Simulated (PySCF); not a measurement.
# Two runs on C5H4F2GeN

System: C5H4F2GeN, charge −1, SMILES CC#[C][Ge-]([C]#N)[CH](F)F.
Method of run A: GIAO PBE0/pcSseg-1 NMR shielding, non-relativistic, gas phase (PySCF 2.14.0).

The geometry comes from this level: GFN2-xTB. Text and figures count atoms from 1; the logs count them from 0 in places.

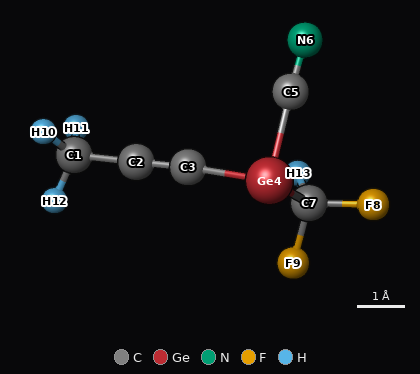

Figure 1. The structure as given in the input (ball-and-stick view, seen at a tilt; atoms are numbered from 1 in the order of the input). Sticks mark near contacts. Bond lengths as drawn: C–C 1.21 to 1.46 Å, C–F 1.38 to 1.39 Å, C–Ge 1.98 to 2.10 Å, C–H 1.09 to 1.10 Å and C–N 1.15 Å.

The input, run A:
```
{"job": {"kind": "nmr", "xc": "PBE0", "basis": "pcSseg-1", "pop": false}, "charge": -1, "multiplicity": 1}
C      2.843007     0.204144    -0.706966
C      1.398268     0.401250    -0.653668
C      0.203046     0.552584    -0.590325
Ge    -1.744635     0.882056    -0.653524
C     -1.691128     1.435616     1.255958
N     -1.745913     1.885950     2.317614
C     -2.095315    -1.087158    -0.029811
F     -3.416727    -1.265436     0.343649
F     -1.924016    -1.978081    -1.076907
H      3.355747     1.167177    -0.779261
H      3.193930    -0.307644     0.192888
H      3.114128    -0.399863    -1.577198
H     -1.489541    -1.477890     0.799965
```

The first line tells a small driver script what to run in PySCF; the rest is the geometry in Å.

Command:
```bash
OMP_NUM_THREADS=1 python <driver script> task.json out
```

Hardware: 1 CPU thread, shared host.

Output (run A):
```
coarse grid: 58928 points
cycle   1  E = -2523.1944975223  dE =  1.556e-01  |g| = 1.116e+00  |ddm| = 4.026e+00
cycle   2  E = -2523.0196653129  dE =  1.748e-01  |g| = 1.441e+00  |ddm| = 1.885e+00
cycle   3  E = -2523.3345968851  dE = -3.149e-01  |g| = 3.325e-01  |ddm| = 1.252e+00
cycle   4  E = -2523.3547255027  dE = -2.013e-02  |g| = 1.367e-01  |ddm| = 2.722e-01
cycle   5  E = -2523.3582404285  dE = -3.515e-03  |g| = 3.813e-02  |ddm| = 1.004e-01
cycle   6  E = -2523.3585052664  dE = -2.648e-04  |g| = 1.312e-02  |ddm| = 3.351e-02
cycle   7  E = -2523.3585418140  dE = -3.655e-05  |g| = 4.999e-03  |ddm| = 1.381e-02
cycle   8  E = -2523.3585473181  dE = -5.504e-06  |g| = 8.484e-04  |ddm| = 4.478e-03
final grid: 124768 points
cycle   9  E = -2523.3585742318  dE =  5.503e-08  |g| = 1.140e-03  |ddm| = 2.518e-03
cycle  10  E = -2523.3585738021  dE =  4.297e-07  |g| = 1.841e-03  |ddm| = 2.415e-03
cycle  11  E = -2523.3585744274  dE = -6.254e-07  |g| = 3.402e-04  |ddm| = 1.483e-03
cycle  12  E = -2523.3585744527  dE = -2.525e-08  |g| = 3.914e-05  |ddm| = 2.631e-04
cycle  13  E = -2523.3585744530  dE = -2.874e-10  |g| = 1.673e-05  |ddm| = 4.299e-05
converged SCF energy = -2523.3585744530

GIAO shielding tensors (ppm)
atom      isotropic    diamagn.    paramagn.     s11        s22        s33       span
  0 C      179.260     251.309     -72.049    171.502    171.934    194.345     22.843
  1 C       89.127     272.782    -183.655      1.054      3.888    262.438    261.384
  2 C       80.291     271.425    -191.134    -18.008    -13.575    272.456    290.464
  3 Ge    1705.534    2752.108   -1046.573   1604.057   1691.325   1821.221    217.165
  4 C       44.649     259.163    -214.514    -81.179    -75.770    290.895    372.074
  5 N      -69.870     342.017    -411.887   -254.315   -242.028    286.734    541.049
  6 C       39.773     246.467    -206.693     11.926     43.197     64.197     52.271
  7 F      303.303     471.808    -168.504    180.338    317.815    411.757    231.419
  8 F      307.530     475.220    -167.690    181.503    321.637    419.451    237.948
  9 H       29.791      28.131       1.660     24.615     28.309     36.449     11.834
 10 H       29.724      31.441      -1.717     24.395     28.477     36.298     11.903
 11 H       29.821      28.999       0.822     24.656     28.431     36.375     11.719
 12 H       24.679      30.934      -6.255     23.681     24.326     26.029      2.348
```

The input of run B differs as follows (lines with − go, lines with + come):
```diff
-"basis": "pcSseg-1"
+"basis": "6-311G**"
```

Predict how the results change.

The total energy of run B is 208.8 kcal/mol lower, which measures the change of basis and not a stability. The HOMO goes from −1.87 to −1.79 eV. Of all shieldings, the largest change is that of Ge4, by +11.2 ppm. The SCF takes 14 iterations against 13. The basis functions go from 197 to 212.

Output (run B):
```
coarse grid: 58928 points
cycle   1  E = -2523.5079423961  dE = -1.057e+00  |g| = 1.723e+00  |ddm| = 3.557e+00
cycle   2  E = -2523.3105995261  dE =  1.973e-01  |g| = 1.642e+00  |ddm| = 2.570e+00
cycle   3  E = -2523.6145492948  dE = -3.039e-01  |g| = 6.257e-01  |ddm| = 1.894e+00
cycle   4  E = -2523.6684176070  dE = -5.387e-02  |g| = 3.385e-01  |ddm| = 5.841e-01
cycle   5  E = -2523.6906985828  dE = -2.228e-02  |g| = 4.804e-02  |ddm| = 2.357e-01
cycle   6  E = -2523.6910901224  dE = -3.915e-04  |g| = 2.193e-02  |ddm| = 4.793e-02
cycle   7  E = -2523.6911778829  dE = -8.776e-05  |g| = 9.364e-03  |ddm| = 2.159e-02
cycle   8  E = -2523.6911983669  dE = -2.048e-05  |g| = 1.801e-03  |ddm| = 8.247e-03
cycle   9  E = -2523.6911988701  dE = -5.032e-07  |g| = 3.861e-04  |ddm| = 2.056e-03
final grid: 124768 points
cycle  10  E = -2523.6912834818  dE =  2.307e-08  |g| = 5.972e-04  |ddm| = 3.030e-03
cycle  11  E = -2523.6912832409  dE =  2.409e-07  |g| = 1.198e-03  |ddm| = 1.105e-03
cycle  12  E = -2523.6912835581  dE = -3.173e-07  |g| = 1.376e-04  |ddm| = 7.869e-04
cycle  13  E = -2523.6912835620  dE = -3.811e-09  |g| = 2.270e-05  |ddm| = 1.272e-04
cycle  14  E = -2523.6912835621  dE = -9.913e-11  |g| = 7.028e-06  |ddm| = 1.914e-05
converged SCF energy = -2523.6912835621

GIAO shielding tensors (ppm)
atom      isotropic    diamagn.    paramagn.     s11        s22        s33       span
  0 C      183.126     243.666     -60.540    175.312    175.761    198.304     22.992
  1 C       93.196     276.383    -183.187      7.213      9.795    262.581    255.369
  2 C       85.639     259.428    -173.789    -10.420     -5.306    272.642    283.062
  3 Ge    1716.745    2751.691   -1034.947   1612.829   1704.127   1833.277    220.448
  4 C       50.749     256.548    -205.799    -71.956    -66.601    290.803    362.759
  5 N      -63.297     342.640    -405.938   -244.336   -233.075    287.519    531.855
  6 C       45.819     251.622    -205.803     18.393     48.587     70.477     52.084
  7 F      308.392     467.290    -158.898    181.069    327.269    416.839    235.770
  8 F      312.149     470.697    -158.548    181.738    331.156    423.554    241.816
  9 H       30.215      29.108       1.107     25.200     28.769     36.675     11.475
 10 H       30.166      30.668      -0.502     24.989     28.951     36.557     11.568
 11 H       30.243      29.381       0.862     25.233     28.874     36.623     11.391
 12 H       25.161      31.351      -6.190     23.980     24.880     26.623      2.643
```

The two runs side by side:

| quantity | run A | run B |
| --- | --- | --- |
| outcome | converged | converged |
| total energy (hartree) | −2523.358574 | −2523.691284 |
| HOMO (eV) | −1.87 | −1.79 |
| LUMO (eV) | 4.20 | 4.21 |
| shielding of C3 (ppm) | 80.3 | 85.6 |
| shielding of Ge4 (ppm) | 1705.5 | 1716.7 |
| shielding of C5 (ppm) | 44.6 | 50.7 |
| shielding of N6 (ppm) | −69.9 | −63.3 |
| shielding of C7 (ppm) | 39.8 | 45.8 |
| shielding of F8 (ppm) | 303.3 | 308.4 |
| shielding of F9 (ppm) | 307.5 | 312.1 |
| SCF iterations | 13 | 14 |
| basis functions | 197 | 212 |
| wall time (shared host) | 39 s | 44 s |

For both runs: Spin–orbit coupling is left out, which matters for the heavy atoms.

Hardware used for the timed runs behind this: one thread of Intel Xeon Platinum 8259CL. The machines were shared with other jobs.
